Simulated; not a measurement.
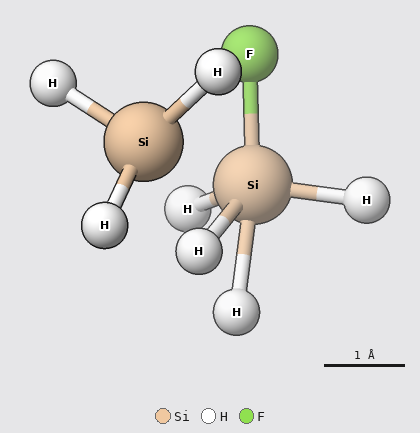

**Figure 1.** The structure as given in the input (ball-and-stick view, seen at a tilt). Bond lengths as drawn: F–Si 1.65 Å and H–Si 1.47 to 1.69 Å.

## Molecular dynamics of Si₂H₇F (part 1 of 4)

Si₂H₇F, computed with RHF/def2-SVP.

It belongs to a series of runs on one base structure; here: dynamics from the highest image of the converged band.

### Input
```yaml
crystal:
  periodic: [false, false, false]
  atoms:
    - { symbol: Si, position_ang: [-0.166883, 0.090323, -0.091569] }
    - { symbol: H, position_ang: [0.458652, 0.300249, 1.459134] }
    - { symbol: H, position_ang: [0.615126, -1.146675, -0.165142] }
    - { symbol: H, position_ang: [0.232603, 1.47384, -0.366467] }
    - { symbol: F, position_ang: [-1.182516, -0.153519, -1.367354] }
    - { symbol: Si, position_ang: [-2.481563, -0.157635, 1.147249] }
    - { symbol: H, position_ang: [-2.882069, -1.507337, 0.70819] }
    - { symbol: H, position_ang: [-2.616147, -0.042985, 2.619165] }
    - { symbol: H, position_ang: [-3.260928, 0.904389, 0.484775] }
    - { symbol: H, position_ang: [-0.674375, 0.133354, 1.416116] }
basis:
  gaussian: { orbitals: def2-SVP }
hamiltonian:
  xc: hf
md:
  timestep: 0.5
  n_steps: 200
  ensemble: nve
  temperature: 300.0
  initial_velocities: maxwell_boltzmann
  seed: 10972
```

Run as:
```bash
dft run input.yaml --threads 1 --pin off --max-ram 2048MiB --backend cpu --events-out ev --progress --plain --runs-dir out
```

### The program's output
```
Engine: dft, aarch64-unknown-linux-gnu
Functional definition: HF
  exchange = exact_x
  correlation = 0
867 factors; integrals over basis functions are off by at most 4.4e-4 eV
mean field evaluation 1: about -18528.9608 eV, gradient 2.8e1 eV
mean field evaluation 2: about -18528.9615 eV, gradient 2.8e1 eV
mean field evaluation 4: about -18531.1290 eV, gradient 2.6e0 eV
mean field evaluation 8: about -18531.1637 eV, gradient 9.6e-3 eV
mean field -18531.16374476 eV, -681.0077067460 hartree, gradient 1.5e-5 eV, S^2 0.000000; 0 other end points of the search recorded, 0 dependent functions left out
the calculation of the forces begins
reference -18531.16374476 eV, -681.0077067460 hartree; 22, 22 occupied and 63, 63 virtual orbitals, 867 factors
md step     0: t =     0.00 fs  T =   300.0 K  F+E_penalty+E_count = -18531.16374476 eV  E_kin = 0.310224 eV  conserved = -18530.85352076 eV  (29 SCF iters)
these checks for a lower state are left out or cut short: starts, cluster_reference, orbital_swaps, neighbouring_geometries, increment
867 factors; integrals over basis functions are off by at most 4.3e-4 eV
mean field -18531.15794934 eV, -681.0074937682 hartree, gradient 1.9e-5 eV, S^2 0.000000; 0 other end points of the search recorded, 0 dependent functions left out
the calculation of the forces begins
reference -18531.15794934 eV, -681.0074937682 hartree; 22, 22 occupied and 63, 63 virtual orbitals, 867 factors
md step     1: t =     0.50 fs  T =   294.5 K  F+E_penalty+E_count = -18531.15794934 eV  E_kin = 0.304554 eV  conserved = -18530.85339537 eV  (22 SCF iters)
[... from here on the SCF iterations and repeated set-up lines of each step are left out, up to the last step ...]
md step     2: t =     1.00 fs  T =   278.5 K  F+E_penalty+E_count = -18531.14114648 eV  E_kin = 0.288009 eV  conserved = -18530.85313789 eV  (22 SCF iters)
md step     3: t =     1.50 fs  T =   255.7 K  F+E_penalty+E_count = -18531.11725605 eV  E_kin = 0.264452 eV  conserved = -18530.85280374 eV  (22 SCF iters)
md step     4: t =     2.00 fs  T =   231.2 K  F+E_penalty+E_count = -18531.09148288 eV  E_kin = 0.239035 eV  conserved = -18530.85244821 eV  (22 SCF iters)
md step     5: t =     2.50 fs  T =   210.2 K  F+E_penalty+E_count = -18531.06943589 eV  E_kin = 0.217315 eV  conserved = -18530.85212058 eV  (22 SCF iters)
md step     6: t =     3.00 fs  T =   197.7 K  F+E_penalty+E_count = -18531.05633792 eV  E_kin = 0.204479 eV  conserved = -18530.85185881 eV  (22 SCF iters)
md step     7: t =     3.50 fs  T =   198.0 K  F+E_penalty+E_count = -18531.05640713 eV  E_kin = 0.204717 eV  conserved = -18530.85168987 eV  (22 SCF iters)
md step     8: t =     4.00 fs  T =   213.5 K  F+E_penalty+E_count = -18531.07243644 eV  E_kin = 0.220808 eV  conserved = -18530.85162820 eV  (22 SCF iters)
md step     9: t =     4.50 fs  T =   245.5 K  F+E_penalty+E_count = -18531.10557159 eV  E_kin = 0.253892 eV  conserved = -18530.85167936 eV  (21 SCF iters)
md step    10: t =     5.00 fs  T =   293.4 K  F+E_penalty+E_count = -18531.15524179 eV  E_kin = 0.303396 eV  conserved = -18530.85184552 eV  (21 SCF iters)
md step    11: t =     5.50 fs  T =   355.0 K  F+E_penalty+E_count = -18531.21917393 eV  E_kin = 0.367047 eV  conserved = -18530.85212648 eV  (22 SCF iters)
md step    12: t =     6.00 fs  T =   426.4 K  F+E_penalty+E_count = -18531.29344881 eV  E_kin = 0.440925 eV  conserved = -18530.85252369 eV  (22 SCF iters)
md step    13: t =     6.50 fs  T =   502.4 K  F+E_penalty+E_count = -18531.37258774 eV  E_kin = 0.519562 eV  conserved = -18530.85302575 eV  (22 SCF iters)
md step    14: t =     7.00 fs  T =   576.6 K  F+E_penalty+E_count = -18531.44979993 eV  E_kin = 0.596201 eV  conserved = -18530.85359887 eV  (22 SCF iters)
md step    15: t =     7.50 fs  T =   641.6 K  F+E_penalty+E_count = -18531.51758079 eV  E_kin = 0.663417 eV  conserved = -18530.85416346 eV  (31 SCF iters)
md step    16: t =     8.00 fs  T =   690.8 K  F+E_penalty+E_count = -18531.56893634 eV  E_kin = 0.714349 eV  conserved = -18530.85458704 eV  (31 SCF iters)
md step    17: t =     8.50 fs  T =   720.1 K  F+E_penalty+E_count = -18531.59934586 eV  E_kin = 0.744647 eV  conserved = -18530.85469882 eV  (31 SCF iters)
md step    18: t =     9.00 fs  T =   729.9 K  F+E_penalty+E_count = -18531.60917982 eV  E_kin = 0.754825 eV  conserved = -18530.85435457 eV  (31 SCF iters)
md step    19: t =     9.50 fs  T =   727.3 K  F+E_penalty+E_count = -18531.60558699 eV  E_kin = 0.752038 eV  conserved = -18530.85354936 eV  (30 SCF iters)
md step    20: t =    10.00 fs  T =   725.0 K  F+E_penalty+E_count = -18531.60223615 eV  E_kin = 0.749717 eV  conserved = -18530.85251958 eV  (30 SCF iters)
md step    21: t =    10.50 fs  T =   738.6 K  F+E_penalty+E_count = -18531.61553833 eV  E_kin = 0.763816 eV  conserved = -18530.85172206 eV  (31 SCF iters)
md step    22: t =    11.00 fs  T =   779.6 K  F+E_penalty+E_count = -18531.65779935 eV  E_kin = 0.806177 eV  conserved = -18530.85162202 eV  (31 SCF iters)
md step    23: t =    11.50 fs  T =   849.2 K  F+E_penalty+E_count = -18531.73048856 eV  E_kin = 0.878109 eV  conserved = -18530.85237965 eV  (31 SCF iters)
md step    24: t =    12.00 fs  T =   936.4 K  F+E_penalty+E_count = -18531.82204866 eV  E_kin = 0.968346 eV  conserved = -18530.85370274 eV  (30 SCF iters)
md step    25: t =    12.50 fs  T =  1022.4 K  F+E_penalty+E_count = -18531.91230336 eV  E_kin = 1.057292 eV  conserved = -18530.85501167 eV  (30 SCF iters)
md step    26: t =    13.00 fs  T =  1088.3 K  F+E_penalty+E_count = -18531.98112279 eV  E_kin = 1.125348 eV  conserved = -18530.85577436 eV  (30 SCF iters)
md step    27: t =    13.50 fs  T =  1122.5 K  F+E_penalty+E_count = -18532.01652040 eV  E_kin = 1.160772 eV  conserved = -18530.85574880 eV  (30 SCF iters)
md step    28: t =    14.00 fs  T =  1125.1 K  F+E_penalty+E_count = -18532.01850790 eV  E_kin = 1.163484 eV  conserved = -18530.85502350 eV  (30 SCF iters)
md step    29: t =    14.50 fs  T =  1106.3 K  F+E_penalty+E_count = -18531.99791566 eV  E_kin = 1.143996 eV  conserved = -18530.85391949 eV  (30 SCF iters)
md step    30: t =    15.00 fs  T =  1081.8 K  F+E_penalty+E_count = -18531.97156014 eV  E_kin = 1.118719 eV  conserved = -18530.85284100 eV  (30 SCF iters)
md step    31: t =    15.50 fs  T =  1067.5 K  F+E_penalty+E_count = -18531.95602285 eV  E_kin = 1.103893 eV  conserved = -18530.85212966 eV  (30 SCF iters)
md step    32: t =    16.00 fs  T =  1073.8 K  F+E_penalty+E_count = -18531.96234021 eV  E_kin = 1.110390 eV  conserved = -18530.85195038 eV  (30 SCF iters)
md step    33: t =    16.50 fs  T =  1103.5 K  F+E_penalty+E_count = -18531.99336520 eV  E_kin = 1.141112 eV  conserved = -18530.85225296 eV  (31 SCF iters)
md step    34: t =    17.00 fs  T =  1152.3 K  F+E_penalty+E_count = -18532.04438860 eV  E_kin = 1.191559 eV  conserved = -18530.85282911 eV  (31 SCF iters)
md step    35: t =    17.50 fs  T =  1211.5 K  F+E_penalty+E_count = -18532.10620112 eV  E_kin = 1.252774 eV  conserved = -18530.85342754 eV  (32 SCF iters)
md step    36: t =    18.00 fs  T =  1271.7 K  F+E_penalty+E_count = -18532.16893375 eV  E_kin = 1.315080 eV  conserved = -18530.85385347 eV  (31 SCF iters)
md step    37: t =    18.50 fs  T =  1326.0 K  F+E_penalty+E_count = -18532.22516799 eV  E_kin = 1.371158 eV  conserved = -18530.85401031 eV  (31 SCF iters)
md step    38: t =    19.00 fs  T =  1371.0 K  F+E_penalty+E_count = -18532.27158200 eV  E_kin = 1.417683 eV  conserved = -18530.85389886 eV  (31 SCF iters)
md step    39: t =    19.50 fs  T =  1407.5 K  F+E_penalty+E_count = -18532.30908123 eV  E_kin = 1.455487 eV  conserved = -18530.85359423 eV  (30 SCF iters)
md step    40: t =    20.00 fs  T =  1439.4 K  F+E_penalty+E_count = -18532.34170082 eV  E_kin = 1.488475 eV  conserved = -18530.85322560 eV  (30 SCF iters)
md step    41: t =    20.50 fs  T =  1471.6 K  F+E_penalty+E_count = -18532.37465276 eV  E_kin = 1.521713 eV  conserved = -18530.85293929 eV  (30 SCF iters)
md step    42: t =    21.00 fs  T =  1507.9 K  F+E_penalty+E_count = -18532.41209037 eV  E_kin = 1.559242 eV  conserved = -18530.85284886 eV  (30 SCF iters)
md step    43: t =    21.50 fs  T =  1549.6 K  F+E_penalty+E_count = -18532.45537749 eV  E_kin = 1.602396 eV  conserved = -18530.85298151 eV  (32 SCF iters)
md step    44: t =    22.00 fs  T =  1595.0 K  F+E_penalty+E_count = -18532.50264716 eV  E_kin = 1.649386 eV  conserved = -18530.85326080 eV  (30 SCF iters)
md step    45: t =    22.50 fs  T =  1640.5 K  F+E_penalty+E_count = -18532.54991797 eV  E_kin = 1.696381 eV  conserved = -18530.85353745 eV  (31 SCF iters)
md step    46: t =    23.00 fs  T =  1682.3 K  F+E_penalty+E_count = -18532.59326319 eV  E_kin = 1.739598 eV  conserved = -18530.85366568 eV  (31 SCF iters)
md step    47: t =    23.50 fs  T =  1718.8 K  F+E_penalty+E_count = -18532.63093384 eV  E_kin = 1.777358 eV  conserved = -18530.85357629 eV  (31 SCF iters)
md step    48: t =    24.00 fs  T =  1751.4 K  F+E_penalty+E_count = -18532.66436600 eV  E_kin = 1.811057 eV  conserved = -18530.85330904 eV  (30 SCF iters)
md step    49: t =    24.50 fs  T =  1783.8 K  F+E_penalty+E_count = -18532.69758767 eV  E_kin = 1.844597 eV  conserved = -18530.85299040 eV  (30 SCF iters)
md step    50: t =    25.00 fs  T =  1820.5 K  F+E_penalty+E_count = -18532.73535058 eV  E_kin = 1.882583 eV  conserved = -18530.85276722 eV  (30 SCF iters)
md step    51: t =    25.50 fs  T =  1864.7 K  F+E_penalty+E_count = -18532.78095813 eV  E_kin = 1.928227 eV  conserved = -18530.85273113 eV  (30 SCF iters)
md step    52: t =    26.00 fs  T =  1916.7 K  F+E_penalty+E_count = -18532.83491084 eV  E_kin = 1.982036 eV  conserved = -18530.85287477 eV  (30 SCF iters)
md step    53: t =    26.50 fs  T =  1974.6 K  F+E_penalty+E_count = -18532.89502639 eV  E_kin = 2.041927 eV  conserved = -18530.85309946 eV  (30 SCF iters)
md step    54: t =    27.00 fs  T =  2035.2 K  F+E_penalty+E_count = -18532.95787618 eV  E_kin = 2.104598 eV  conserved = -18530.85327824 eV  (30 SCF iters)
md step    55: t =    27.50 fs  T =  2095.9 K  F+E_penalty+E_count = -18533.02066565 eV  E_kin = 2.167343 eV  conserved = -18530.85332240 eV  (30 SCF iters)
md step    56: t =    28.00 fs  T =  2155.9 K  F+E_penalty+E_count = -18533.08257431 eV  E_kin = 2.229356 eV  conserved = -18530.85321881 eV  (30 SCF iters)
md step    57: t =    28.50 fs  T =  2216.4 K  F+E_penalty+E_count = -18533.14498929 eV  E_kin = 2.291965 eV  conserved = -18530.85302463 eV  (30 SCF iters)
md step    58: t =    29.00 fs  T =  2280.1 K  F+E_penalty+E_count = -18533.21069000 eV  E_kin = 2.357857 eV  conserved = -18530.85283301 eV  (30 SCF iters)
md step    59: t =    29.50 fs  T =  2349.7 K  F+E_penalty+E_count = -18533.28248376 eV  E_kin = 2.429751 eV  conserved = -18530.85273251 eV  (30 SCF iters)
md step    60: t =    30.00 fs  T =  2426.4 K  F+E_penalty+E_count = -18533.36189506 eV  E_kin = 2.509117 eV  conserved = -18530.85277804 eV  (30 SCF iters)
md step    61: t =    30.50 fs  T =  2509.8 K  F+E_penalty+E_count = -18533.44833909 eV  E_kin = 2.595356 eV  conserved = -18530.85298342 eV  (30 SCF iters)
md step    62: t =    31.00 fs  T =  2597.1 K  F+E_penalty+E_count = -18533.53892739 eV  E_kin = 2.685604 eV  conserved = -18530.85332341 eV  (30 SCF iters)
md step    63: t =    31.50 fs  T =  2683.7 K  F+E_penalty+E_count = -18533.62886805 eV  E_kin = 2.775126 eV  conserved = -18530.85374201 eV  (30 SCF iters)
md step    64: t =    32.00 fs  T =  2764.0 K  F+E_penalty+E_count = -18533.71235858 eV  E_kin = 2.858203 eV  conserved = -18530.85415587 eV  (30 SCF iters)
md step    65: t =    32.50 fs  T =  2832.9 K  F+E_penalty+E_count = -18533.78390248 eV  E_kin = 2.929446 eV  conserved = -18530.85445676 eV  (28 SCF iters)
md step    66: t =    33.00 fs  T =  2887.0 K  F+E_penalty+E_count = -18533.83994773 eV  E_kin = 2.985414 eV  conserved = -18530.85453383 eV  (20 SCF iters)
md step    67: t =    33.50 fs  T =  2926.4 K  F+E_penalty+E_count = -18533.88049262 eV  E_kin = 3.026172 eV  conserved = -18530.85432082 eV  (20 SCF iters)
md step    68: t =    34.00 fs  T =  2955.3 K  F+E_penalty+E_count = -18533.90992471 eV  E_kin = 3.056062 eV  conserved = -18530.85386269 eV  (20 SCF iters)
md step    69: t =    34.50 fs  T =  2981.2 K  F+E_penalty+E_count = -18533.93615253 eV  E_kin = 3.082800 eV  conserved = -18530.85335232 eV  (20 SCF iters)
md step    70: t =    35.00 fs  T =  3011.9 K  F+E_penalty+E_count = -18533.96759974 eV  E_kin = 3.114529 eV  conserved = -18530.85307045 eV  (20 SCF iters)
md step    71: t =    35.50 fs  T =  3051.8 K  F+E_penalty+E_count = -18534.00900921 eV  E_kin = 3.155782 eV  conserved = -18530.85322702 eV  (20 SCF iters)
md step    72: t =    36.00 fs  T =  3099.0 K  F+E_penalty+E_count = -18534.05837667 eV  E_kin = 3.204568 eV  conserved = -18530.85380881 eV  (20 SCF iters)
md step    73: t =    36.50 fs  T =  3145.5 K  F+E_penalty+E_count = -18534.10722383 eV  E_kin = 3.252667 eV  conserved = -18530.85455658 eV  (20 SCF iters)
md step    74: t =    37.00 fs  T =  3180.9 K  F+E_penalty+E_count = -18534.14445176 eV  E_kin = 3.289334 eV  conserved = -18530.85511730 eV  (20 SCF iters)
md step    75: t =    37.50 fs  T =  3197.4 K  F+E_penalty+E_count = -18534.16159704 eV  E_kin = 3.306351 eV  conserved = -18530.85524596 eV  (20 SCF iters)
md step    76: t =    38.00 fs  T =  3192.8 K  F+E_penalty+E_count = -18534.15653615 eV  E_kin = 3.301612 eV  conserved = -18530.85492371 eV  (20 SCF iters)
md step    77: t =    38.50 fs  T =  3171.4 K  F+E_penalty+E_count = -18534.13386072 eV  E_kin = 3.279521 eV  conserved = -18530.85433947 eV  (20 SCF iters)
md step    78: t =    39.00 fs  T =  3141.3 K  F+E_penalty+E_count = -18534.10212586 eV  E_kin = 3.248350 eV  conserved = -18530.85377602 eV  (20 SCF iters)
md step    79: t =    39.50 fs  T =  3110.2 K  F+E_penalty+E_count = -18534.06965971 eV  E_kin = 3.216195 eV  conserved = -18530.85346455 eV  (20 SCF iters)
md step    80: t =    40.00 fs  T =  3082.6 K  F+E_penalty+E_count = -18534.04108853 eV  E_kin = 3.187607 eV  conserved = -18530.85348141 eV  (20 SCF iters)
md step    81: t =    40.50 fs  T =  3058.2 K  F+E_penalty+E_count = -18534.01611855 eV  E_kin = 3.162380 eV  conserved = -18530.85373866 eV  (20 SCF iters)
md step    82: t =    41.00 fs  T =  3033.4 K  F+E_penalty+E_count = -18533.99079214 eV  E_kin = 3.136740 eV  conserved = -18530.85405165 eV  (20 SCF iters)
md step    83: t =    41.50 fs  T =  3003.6 K  F+E_penalty+E_count = -18533.96021488 eV  E_kin = 3.105973 eV  conserved = -18530.85424216 eV  (20 SCF iters)
md step    84: t =    42.00 fs  T =  2965.9 K  F+E_penalty+E_count = -18533.92124383 eV  E_kin = 3.067029 eV  conserved = -18530.85421433 eV  (20 SCF iters)
md step    85: t =    42.50 fs  T =  2920.5 K  F+E_penalty+E_count = -18533.87399722 eV  E_kin = 3.020023 eV  conserved = -18530.85397415 eV  (20 SCF iters)
md step    86: t =    43.00 fs  T =  2870.4 K  F+E_penalty+E_count = -18533.82183232 eV  E_kin = 2.968226 eV  conserved = -18530.85360679 eV  (20 SCF iters)
md step    87: t =    43.50 fs  T =  2820.7 K  F+E_penalty+E_count = -18533.77010733 eV  E_kin = 2.916875 eV  conserved = -18530.85323277 eV  (20 SCF iters)
md step    88: t =    44.00 fs  T =  2776.8 K  F+E_penalty+E_count = -18533.72439343 eV  E_kin = 2.871439 eV  conserved = -18530.85295457 eV  (20 SCF iters)
md step    89: t =    44.50 fs  T =  2742.6 K  F+E_penalty+E_count = -18533.68888987 eV  E_kin = 2.836063 eV  conserved = -18530.85282680 eV  (19 SCF iters)
md step    90: t =    45.00 fs  T =  2720.1 K  F+E_penalty+E_count = -18533.66559522 eV  E_kin = 2.812762 eV  conserved = -18530.85283279 eV  (19 SCF iters)
md step    91: t =    45.50 fs  T =  2709.3 K  F+E_penalty+E_count = -18533.65453043 eV  E_kin = 2.801633 eV  conserved = -18530.85289708 eV  (19 SCF iters)
md step    92: t =    46.00 fs  T =  2709.6 K  F+E_penalty+E_count = -18533.65486201 eV  E_kin = 2.801946 eV  conserved = -18530.85291637 eV  (19 SCF iters)
md step    93: t =    46.50 fs  T =  2720.9 K  F+E_penalty+E_count = -18533.66640995 eV  E_kin = 2.813596 eV  conserved = -18530.85281395 eV  (19 SCF iters)
md step    94: t =    47.00 fs  T =  2744.6 K  F+E_penalty+E_count = -18533.69074068 eV  E_kin = 2.838149 eV  conserved = -18530.85259216 eV  (28 SCF iters)
md step    95: t =    47.50 fs  T =  2783.8 K  F+E_penalty+E_count = -18533.73107765 eV  E_kin = 2.878722 eV  conserved = -18530.85235519 eV  (20 SCF iters)
md step    96: t =    48.00 fs  T =  2841.6 K  F+E_penalty+E_count = -18533.79072442 eV  E_kin = 2.938450 eV  conserved = -18530.85227443 eV  (20 SCF iters)
md step    97: t =    48.50 fs  T =  2918.6 K  F+E_penalty+E_count = -18533.87054329 eV  E_kin = 3.018045 eV  conserved = -18530.85249828 eV  (20 SCF iters)
md step    98: t =    49.00 fs  T =  3011.1 K  F+E_penalty+E_count = -18533.96681897 eV  E_kin = 3.113764 eV  conserved = -18530.85305450 eV  (30 SCF iters)
md step    99: t =    49.50 fs  T =  3111.1 K  F+E_penalty+E_count = -18534.07089876 eV  E_kin = 3.217082 eV  conserved = -18530.85381696 eV  (30 SCF iters)
md step   100: t =    50.00 fs  T =  3207.2 K  F+E_penalty+E_count = -18534.17108825 eV  E_kin = 3.316529 eV  conserved = -18530.85455921 eV  (30 SCF iters)
md step   101: t =    50.50 fs  T =  3288.9 K  F+E_penalty+E_count = -18534.25603006 eV  E_kin = 3.400974 eV  conserved = -18530.85505636 eV  (30 SCF iters)
md step   102: t =    51.00 fs  T =  3348.8 K  F+E_penalty+E_count = -18534.31809232 eV  E_kin = 3.462925 eV  conserved = -18530.85516683 eV  (30 SCF iters)
md step   103: t =    51.50 fs  T =  3385.3 K  F+E_penalty+E_count = -18534.35551145 eV  E_kin = 3.500639 eV  conserved = -18530.85487263 eV  (30 SCF iters)
md step   104: t =    52.00 fs  T =  3402.5 K  F+E_penalty+E_count = -18534.37268424 eV  E_kin = 3.518409 eV  conserved = -18530.85427482 eV  (29 SCF iters)
md step   105: t =    52.50 fs  T =  3408.9 K  F+E_penalty+E_count = -18534.37864352 eV  E_kin = 3.525070 eV  conserved = -18530.85357346 eV  (30 SCF iters)
md step   106: t =    53.00 fs  T =  3414.8 K  F+E_penalty+E_count = -18534.38411778 eV  E_kin = 3.531144 eV  conserved = -18530.85297385 eV  (29 SCF iters)
md step   107: t =    53.50 fs  T =  3428.7 K  F+E_penalty+E_count = -18534.39818236 eV  E_kin = 3.545514 eV  conserved = -18530.85266846 eV  (30 SCF iters)
md step   108: t =    54.00 fs  T =  3455.0 K  F+E_penalty+E_count = -18534.42546520 eV  E_kin = 3.572738 eV  conserved = -18530.85272683 eV  (29 SCF iters)
```

Cost: the run behind this (10 atoms in its input) needed 3.6 min of wall time on one thread of Arm Neoverse V1, with a peak memory of 0.17 GiB. The host was shared, and the program was a development build.
